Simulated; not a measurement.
**Molecular dynamics of Al (part 1 of 3)**

- system: Al (slab, 28 atoms in the cell)
- method: DFT PBE, scalar-relativistic, plane waves, PAW, PAW set soft_1, no spin polarisation

The input holds or restrains some coordinates. It belongs to a series of runs on one base structure; here: dynamics from the start. Figures and captions count atoms from 1; the log counts them from 0 in places.

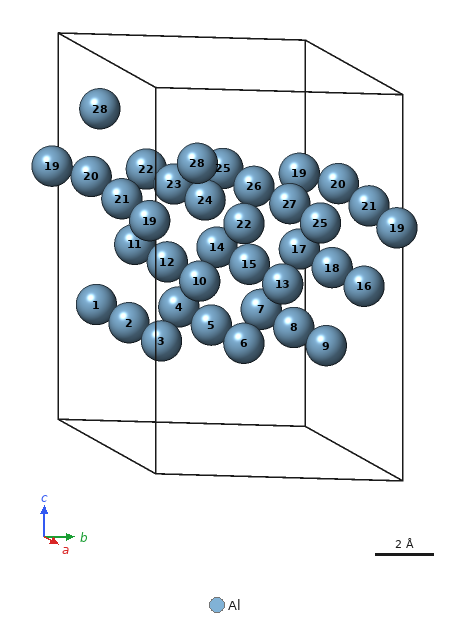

**Figure 1.** The input geometry (spheres-only view of the cell of the calculation, with the vacuum cut short, seen slightly off an axis; atoms are numbered from 1 in the order of the input). An atom can appear more than once, as a periodic image.

### Summary

- outcome: finished
- mean temperature over the second half: 929 K
- trajectory: 70 steps, 210 fs
- ensemble: nve
- temperature in the input: 2400.0 K
- time step: 3.0 fs
- electrons treated: 84
- potential energy (free energy of the electrons) (last step): −15040.2052 eV
- Fermi energy (last step): 1.581 eV
- largest force (length of the vector) (last step), held atoms and coordinates included: 1.920 eV/Å
- hardware: 1 thread of Arm Neoverse V2, 24 GiB of memory available, shared host
- wall time: 11 min
- peak memory: 1.2 GiB

### Remarks

So short a trajectory is not equilibrated.

### Input file
```yaml
crystal:
  lattice:
    - [8.591347, 0.0, 0.0]
    - [4.295674, 7.440325, 0.0]
    - [0.0, 0.0, 15.676537]
  atoms:
    - { symbol: Al, position: [0.1111111, 0.1111111, 0.0637896] }
    - { symbol: Al, position: [0.4444444, 0.1111111, 0.0637896] }
    - { symbol: Al, position: [0.7777778, 0.1111111, 0.0637896] }
    - { symbol: Al, position: [0.1111111, 0.4444444, 0.0637896] }
    - { symbol: Al, position: [0.4444444, 0.4444444, 0.0637896] }
    - { symbol: Al, position: [0.7777778, 0.4444444, 0.0637896] }
    - { symbol: Al, position: [0.1111111, 0.7777778, 0.0637896] }
    - { symbol: Al, position: [0.4444444, 0.7777778, 0.0637896] }
    - { symbol: Al, position: [0.7777778, 0.7777778, 0.0637896] }
    - { symbol: Al, position: [-0.10827436, 0.22073234, 0.21516037] }
    - { symbol: Al, position: [0.22471997, 0.22140277, 0.21596702] }
    - { symbol: Al, position: [0.56062315, 0.22042935, 0.21776415] }
    - { symbol: Al, position: [-0.10968648, 0.55697373, 0.21387783] }
    - { symbol: Al, position: [0.22889457, 0.55222063, 0.21548629] }
    - { symbol: Al, position: [0.56062239, 0.55232256, 0.21769252] }
    - { symbol: Al, position: [-0.10969011, 0.88607392, 0.21398227] }
    - { symbol: Al, position: [0.22468604, 0.88715794, 0.21608535] }
    - { symbol: Al, position: [0.55349175, 0.88993383, 0.21475055] }
    - { symbol: Al, position: [0.00236277, -0.02526188, 0.36169215] }
    - { symbol: Al, position: [0.31228517, 0.01047744, 0.3772089] }
    - { symbol: Al, position: [0.65598593, -0.00107891, 0.36903913] }
    - { symbol: Al, position: [0.00244366, 0.35599831, 0.36136424] }
    - { symbol: Al, position: [0.34322452, 0.33335688, 0.36913763] }
    - { symbol: Al, position: [0.68523437, 0.32401596, 0.37503112] }
    - { symbol: Al, position: [0.00081419, 0.66616396, 0.3674584] }
    - { symbol: Al, position: [0.34339236, 0.65647669, 0.36909814] }
    - { symbol: Al, position: [0.6561525, 0.6782103, 0.36898002] }
    - { symbol: Al, position: [-0.01855214, 0.1761978, 0.49240558] }
basis:
  ecutwfc: 420.0
kpoints:
  mp_grid: { grid: [2, 2, 1] }
hamiltonian:
  xc: pbe
  pseudopotentials: { kind: paw, paw: { folder: soft_1 } }
scf:
  occupations: { method: fermi_dirac, width: 0.05 }
  lower_state_search: "off"
md:
  timestep: 3.0
  n_steps: 70
  ensemble: nve
  temperature: 2400.0
  initial_velocities: maxwell_boltzmann
  seed: 128240
  constraints: [{ sites: [0, 1, 2, 3, 4, 5, 6, 7, 8] }]
```

Launch command:
```bash
dft run input.yaml --threads 1 --pin off --max-ram 3072MiB --backend cpu --events-out ev --progress --plain --runs-dir out
```

### What the program printed
```
Warning: md: disabling space-group detection — thermal motion breaks the input geometry's symmetry, so no spatial operation reduces the k-mesh or symmetrises the density; time reversal is kept, so that k and −k are solved as one point where they differ and the mesh holds both, and exact exchange and, on two spinor components, a DFT+U term hold to it where the run has them: on two components no moment then forms, and a state that bears one, which a typed moment (crystal.atoms[].spin; refused beside efield: under a hybrid functional) reaches, can lie lower, under hf by electronvolts; crystal.symmetry.detect: false (a key that needs symmetry detection or time reversal refuses this as the deck is read) with time_reversal: false beside it drops time reversal too
Engine: dft, aarch64-unknown-linux-gnu
Pseudopotentials: kind: paw
Pseudopotential: Al, paw, valence charge 3, recommended cutoff 420 eV (normal), [file]
Functional definition: PBE
  parameter kappa = 0.804
  parameter beta = 0.06672455060314922
  exchange = pbe_x(kappa = kappa, mu = beta*pi^2/3)
  correlation = pbe_c(beta = beta)
Crystal: 28 atoms, lattice volume = 1002.082 Å³
Basis set: ecut = 420 eV, 19523 PW (Γ), exchange–correlation on 120×120×216 points (8 copies of the dense FFT grid, shifted against one another)
Bands: 70, of which v1, the nominal top of the filled ones, is band 42 counted from 1 (41 counted from 0)
Symmetry: 1 space group operations
k-points: 4
Non-local potential: Al, projectors of the file, l = 0: 2, l = 1: 2, l = 2: 1
PAW form: soft (Blöchl's): semilocal exchange-correlation on the pseudo side does not see the compensation charge
PAW one-centre angular grid: Al, 110 points (default); XC on 64 Gauss nodes
Initial density: superposition of atomic densities (neutral atoms: chi_scale 0, normalization atom)
Initial wavefunctions: pseudopotential atomic-orbital guess
Functional: x = pbe(κ = 0.804, μ = 0.2195149727645171), c = pbe(β = 0.06672455060314922)
SCF iter   1: F=—  HF=-15048.214496 eV  |F-HF|=—  |Δ(HF+E_count)|=         —  Δρ=2.05e-2  dr2=3.09e1  ethr=3.10e-3  ⟨swp⟩=8.0  Hψ=1534  notcnv=0  defer=32
preconditioner: auto → LDOS  [insulator: Δε(μ)=0.146 eV  Ē_g=6.213 eV  σ=0.050 eV  W_gap=0.58  n_scr=98 (ndim 8)  ℏωp=10.8 eV  f_vac=0.326  D(μ)=12.92/eV (n_scr^D=66)  ε∞_Penn≈4.0  β→1.0]
SCF iter   2: F=—  HF=-15044.543307 eV  |F-HF|=—  |Δ(HF+E_count)|=    3.67e0  Δρ=1.15e-2  dr2=7.82e0  ethr=3.10e-3  ⟨swp⟩=4.0  Hψ=605  notcnv=0  defer=78
SCF iter   3: F=—  HF=-15043.733286 eV  |F-HF|=—  |Δ(HF+E_count)|=   8.10e-1  Δρ=3.19e-3  dr2=6.02e-1  ethr=3.10e-3  ⟨swp⟩=3.8  Hψ=492  notcnv=0  defer=69
SCF iter   4: F=—  HF=-15043.667979 eV  |F-HF|=—  |Δ(HF+E_count)|=   6.53e-2  Δρ=1.42e-3  dr2=1.07e-1  ethr=7.17e-4  ⟨swp⟩=4.2  Hψ=541  notcnv=0  defer=56
SCF iter   5: F=—  HF=-15043.659260 eV  |F-HF|=—  |Δ(HF+E_count)|=   8.72e-3  Δρ=6.07e-4  dr2=2.07e-2  ethr=1.27e-4  ⟨swp⟩=2.0  Hψ=283  notcnv=0  defer=56
SCF iter   6: F=—  HF=-15043.656956 eV  |F-HF|=—  |Δ(HF+E_count)|=   2.30e-3  Δρ=1.86e-4  dr2=2.10e-3  ethr=2.46e-5  ⟨swp⟩=2.0  Hψ=279  notcnv=0  defer=56
SCF iter   7: F=—  HF=-15043.656838 eV  |F-HF|=—  |Δ(HF+E_count)|=   1.18e-4  Δρ=5.28e-5  dr2=2.87e-4  ethr=2.50e-6  ⟨swp⟩=2.2  Hψ=375  notcnv=0  defer=56
SCF iter   8: F=—  HF=-15043.656825 eV  |F-HF|=—  |Δ(HF+E_count)|=   1.31e-5  Δρ=1.76e-5  dr2=3.80e-5  ethr=3.41e-7  ⟨swp⟩=1.8  Hψ=253  notcnv=0  defer=56
SCF iter   9: F=—  HF=-15043.656730 eV  |F-HF|=—  |Δ(HF+E_count)|=   9.49e-5  Δρ=6.02e-6  dr2=3.13e-6  ethr=4.53e-8  ⟨swp⟩=2.2  Hψ=362  notcnv=0  defer=56
SCF iter  10: F=—  HF=-15043.656693 eV  |F-HF|=—  |Δ(HF+E_count)|=   3.70e-5  Δρ=1.99e-6  dr2=2.24e-7  ethr=3.72e-9  ⟨swp⟩=2.0  Hψ=394  notcnv=0  defer=56
SCF iter  11: F=-15043.656693 eV  HF=-15043.656693 eV  |F-HF|=2.01e-8  |Δ(HF+E_count)|=   2.14e-8  Δρ=6.75e-7  dr2=2.51e-8  ethr=3.33e-11  ⟨swp⟩=5.5  Hψ=933  notcnv=0
SCF 1 converged in 11 iterations: F = -15043.656693 eV  dr2 = 2.51e-8
  greatest PAW one-centre occupation: 0.542 electrons in one spin orbital (limit 2), on the Al atom at site 27 (counted from 0), in its partial waves of l = 0
md step     0: t =     0.00 fs  T =  2400.0 K  F+E_penalty+E_count = -15043.65669268 eV  E_kin = 5.894256 eV  conserved = -15037.76243673 eV  (11 SCF iters)
Initial density: handed on by an earlier stage of this run
Initial wavefunctions: those handed on with the density
iter 1 solved again at ethr=6.70e-5 eV; its pass at ethr=3.10e-3 eV (dr2=5.63e-2 eV) is discarded
SCF iter   1: F=—  HF=-15043.597612 eV  |F-HF|=—  |Δ(HF+E_count)|=         —  Δρ=1.23e-3  dr2=5.24e-2  ethr=6.70e-5  ⟨swp⟩=6.0  Hψ=1483  notcnv=0
preconditioner: auto → LDOS  [metal: Δε(μ)=0.037 eV  Ē_g=6.001 eV  σ=0.050 eV  W_gap=0.18  n_scr=98 (ndim 8)  ℏωp=10.8 eV  f_vac=0.359  D(μ)=17.30/eV (n_scr^D=98)  β→1.0]
SCF iter   2: F=—  HF=-15043.587498 eV  |F-HF|=—  |Δ(HF+E_count)|=   1.01e-2  Δρ=5.65e-4  dr2=7.25e-3  ethr=6.23e-5  ⟨swp⟩=2.5  Hψ=516  notcnv=0
SCF iter   3: F=—  HF=-15043.586704 eV  |F-HF|=—  |Δ(HF+E_count)|=   7.94e-4  Δρ=1.61e-4  dr2=1.16e-3  ethr=8.63e-6  ⟨swp⟩=2.2  Hψ=480  notcnv=0
SCF iter   4: F=—  HF=-15043.586533 eV  |F-HF|=—  |Δ(HF+E_count)|=   1.71e-4  Δρ=5.85e-5  dr2=1.65e-4  ethr=1.38e-6  ⟨swp⟩=2.2  Hψ=418  notcnv=0
SCF iter   5: F=—  HF=-15043.586516 eV  |F-HF|=—  |Δ(HF+E_count)|=   1.68e-5  Δρ=1.79e-5  dr2=1.10e-5  ethr=1.96e-7  ⟨swp⟩=2.5  Hψ=410  notcnv=0
SCF iter   6: F=—  HF=-15043.586449 eV  |F-HF|=—  |Δ(HF+E_count)|=   6.69e-5  Δρ=5.46e-6  dr2=1.16e-6  ethr=1.31e-8  ⟨swp⟩=2.0  Hψ=437  notcnv=0
SCF iter   7: F=—  HF=-15043.586449 eV  |F-HF|=—  |Δ(HF+E_count)|=   3.21e-8  Δρ=1.74e-6  dr2=2.16e-7  ethr=1.38e-9  ⟨swp⟩=2.5  Hψ=436  notcnv=0
SCF iter   8: F=-15043.586449 eV  HF=-15043.586449 eV  |F-HF|=2.13e-8  |Δ(HF+E_count)|=   1.52e-8  Δρ=6.91e-7  dr2=2.58e-8  ethr=3.33e-11  ⟨swp⟩=4.0  Hψ=1023  notcnv=0
SCF 2 converged in 8 iterations: F = -15043.586449 eV  dr2 = 2.58e-8
  greatest PAW one-centre occupation: 0.544 electrons in one spin orbital (limit 2), on the Al atom at site 27 (counted from 0), in its partial waves of l = 0
md step     1: t =     3.00 fs  T =  2371.8 K  F+E_penalty+E_count = -15043.58644883 eV  E_kin = 5.824941 eV  conserved = -15037.76150794 eV  (8 SCF iters)
[... from here on the SCF iterations and repeated set-up lines of each step are left out, up to the last step ...]
md step     2: t =     6.00 fs  T =  2289.1 K  F+E_penalty+E_count = -15043.38235611 eV  E_kin = 5.621976 eV  conserved = -15037.76038028 eV  (9 SCF iters)
md step     3: t =     9.00 fs  T =  2159.1 K  F+E_penalty+E_count = -15043.06176546 eV  E_kin = 5.302673 eV  conserved = -15037.75909243 eV  (9 SCF iters)
md step     4: t =    12.00 fs  T =  1990.6 K  F+E_penalty+E_count = -15042.64635386 eV  E_kin = 4.888811 eV  conserved = -15037.75754274 eV  (9 SCF iters)
md step     5: t =    15.00 fs  T =  1794.7 K  F+E_penalty+E_count = -15042.16323215 eV  E_kin = 4.407658 eV  conserved = -15037.75557404 eV  (6 SCF iters)
md step     6: t =    18.00 fs  T =  1585.3 K  F+E_penalty+E_count = -15041.64662126 eV  E_kin = 3.893505 eV  conserved = -15037.75311631 eV  (5 SCF iters)
md step     7: t =    21.00 fs  T =  1379.4 K  F+E_penalty+E_count = -15041.13807413 eV  E_kin = 3.387722 eV  conserved = -15037.75035182 eV  (5 SCF iters)
md step     8: t =    24.00 fs  T =  1195.2 K  F+E_penalty+E_count = -15040.68304095 eV  E_kin = 2.935264 eV  conserved = -15037.74777677 eV  (4 SCF iters)
md step     9: t =    27.00 fs  T =  1049.3 K  F+E_penalty+E_count = -15040.32306681 eV  E_kin = 2.577006 eV  conserved = -15037.74606093 eV  (4 SCF iters)
md step    10: t =    30.00 fs  T =   952.8 K  F+E_penalty+E_count = -15040.08577540 eV  E_kin = 2.340056 eV  conserved = -15037.74571988 eV  (8 SCF iters)
md step    11: t =    33.00 fs  T =   908.2 K  F+E_penalty+E_count = -15039.97733887 eV  E_kin = 2.230536 eV  conserved = -15037.74680295 eV  (4 SCF iters)
md step    12: t =    36.00 fs  T =   909.2 K  F+E_penalty+E_count = -15039.98181373 eV  E_kin = 2.232962 eV  conserved = -15037.74885184 eV  (4 SCF iters)
md step    13: t =    39.00 fs  T =   943.3 K  F+E_penalty+E_count = -15040.06790755 eV  E_kin = 2.316742 eV  conserved = -15037.75116541 eV  (4 SCF iters)
md step    14: t =    42.00 fs  T =   996.1 K  F+E_penalty+E_count = -15040.19945798 eV  E_kin = 2.446317 eV  conserved = -15037.75314139 eV  (4 SCF iters)
md step    15: t =    45.00 fs  T =  1054.7 K  F+E_penalty+E_count = -15040.34468638 eV  E_kin = 2.590219 eV  conserved = -15037.75446703 eV  (4 SCF iters)
md step    16: t =    48.00 fs  T =  1110.0 K  F+E_penalty+E_count = -15040.48123817 eV  E_kin = 2.726107 eV  conserved = -15037.75513086 eV  (3 SCF iters)
md step    17: t =    51.00 fs  T =  1156.9 K  F+E_penalty+E_count = -15040.59668437 eV  E_kin = 2.841357 eV  conserved = -15037.75532689 eV  (3 SCF iters)
md step    18: t =    54.00 fs  T =  1193.2 K  F+E_penalty+E_count = -15040.68584423 eV  E_kin = 2.930531 eV  conserved = -15037.75531295 eV  (3 SCF iters)
md step    19: t =    57.00 fs  T =  1218.2 K  F+E_penalty+E_count = -15040.74704459 eV  E_kin = 2.991779 eV  conserved = -15037.75526591 eV  (3 SCF iters)
md step    20: t =    60.00 fs  T =  1231.4 K  F+E_penalty+E_count = -15040.77948250 eV  E_kin = 3.024281 eV  conserved = -15037.75520133 eV  (8 SCF iters)
md step    21: t =    63.00 fs  T =  1232.9 K  F+E_penalty+E_count = -15040.78291586 eV  E_kin = 3.027909 eV  conserved = -15037.75500707 eV  (4 SCF iters)
md step    22: t =    66.00 fs  T =  1223.4 K  F+E_penalty+E_count = -15040.75920550 eV  E_kin = 3.004642 eV  conserved = -15037.75456357 eV  (4 SCF iters)
md step    23: t =    69.00 fs  T =  1205.3 K  F+E_penalty+E_count = -15040.71395743 eV  E_kin = 2.960096 eV  conserved = -15037.75386118 eV  (4 SCF iters)
md step    24: t =    72.00 fs  T =  1182.3 K  F+E_penalty+E_count = -15040.65660980 eV  E_kin = 2.903570 eV  conserved = -15037.75303954 eV  (4 SCF iters)
md step    25: t =    75.00 fs  T =  1158.8 K  F+E_penalty+E_count = -15040.59839887 eV  E_kin = 2.846051 eV  conserved = -15037.75234768 eV  (4 SCF iters)
md step    26: t =    78.00 fs  T =  1138.8 K  F+E_penalty+E_count = -15040.54891644 eV  E_kin = 2.796909 eV  conserved = -15037.75200781 eV  (5 SCF iters)
md step    27: t =    81.00 fs  T =  1124.2 K  F+E_penalty+E_count = -15040.51308786 eV  E_kin = 2.761014 eV  conserved = -15037.75207407 eV  (5 SCF iters)
md step    28: t =    84.00 fs  T =  1114.8 K  F+E_penalty+E_count = -15040.49032317 eV  E_kin = 2.737883 eV  conserved = -15037.75244066 eV  (4 SCF iters)
md step    29: t =    87.00 fs  T =  1108.7 K  F+E_penalty+E_count = -15040.47585377 eV  E_kin = 2.722904 eV  conserved = -15037.75294984 eV  (4 SCF iters)
md step    30: t =    90.00 fs  T =  1103.2 K  F+E_penalty+E_count = -15040.46292323 eV  E_kin = 2.709447 eV  conserved = -15037.75347646 eV  (8 SCF iters)
md step    31: t =    93.00 fs  T =  1095.6 K  F+E_penalty+E_count = -15040.44469293 eV  E_kin = 2.690736 eV  conserved = -15037.75395664 eV  (5 SCF iters)
md step    32: t =    96.00 fs  T =  1083.5 K  F+E_penalty+E_count = -15040.41539325 eV  E_kin = 2.661017 eV  conserved = -15037.75437592 eV  (4 SCF iters)
md step    33: t =    99.00 fs  T =  1065.2 K  F+E_penalty+E_count = -15040.37078145 eV  E_kin = 2.616048 eV  conserved = -15037.75473320 eV  (4 SCF iters)
md step    34: t =   102.00 fs  T =  1039.7 K  F+E_penalty+E_count = -15040.30840468 eV  E_kin = 2.553434 eV  conserved = -15037.75497118 eV  (4 SCF iters)
md step    35: t =   105.00 fs  T =  1007.2 K  F+E_penalty+E_count = -15040.22851165 eV  E_kin = 2.473599 eV  conserved = -15037.75491291 eV  (4 SCF iters)
md step    36: t =   108.00 fs  T =   969.9 K  F+E_penalty+E_count = -15040.13641879 eV  E_kin = 2.382128 eV  conserved = -15037.75429047 eV  (4 SCF iters)
md step    37: t =   111.00 fs  T =   933.6 K  F+E_penalty+E_count = -15040.04581986 eV  E_kin = 2.292858 eV  conserved = -15037.75296235 eV  (4 SCF iters)
md step    38: t =   114.00 fs  T =   907.4 K  F+E_penalty+E_count = -15039.97982190 eV  E_kin = 2.228553 eV  conserved = -15037.75126917 eV  (4 SCF iters)
md step    39: t =   117.00 fs  T =   901.9 K  F+E_penalty+E_count = -15039.96511408 eV  E_kin = 2.215018 eV  conserved = -15037.75009597 eV  (4 SCF iters)
md step    40: t =   120.00 fs  T =   923.7 K  F+E_penalty+E_count = -15040.01896784 eV  E_kin = 2.268671 eV  conserved = -15037.75029646 eV  (8 SCF iters)
```
